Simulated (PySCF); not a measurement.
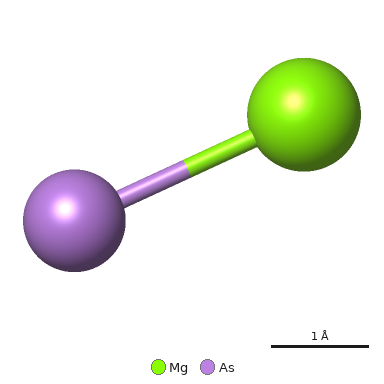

A diatomic species, drawn at its B2PLYP/3-21G (UKS) bond length. State: charge +1, triplet. Singly occupied orbitals: π↑↑. Program: PySCF 2.14.0; non-relativistic.

Give the equilibrium distance, the harmonic wavenumber and the dissociation energy to ground-configuration atoms with B2PLYP/3-21G (UKS); BHandHLYP/3-21G (UKS); MP2/3-21G (ROHF).

The species is MgAs⁺.

```csv
level,r_e (Å),ω_e (cm⁻¹),D_e (eV)
B2PLYP/3-21G (UKS),2.621,269,1.31
BHandHLYP/3-21G (UKS),2.618,266,1.33
MP2/3-21G (ROHF),2.650,270,0.69
```

The determinant isn't a pure spin state (⟨S²⟩ up to 2.19).
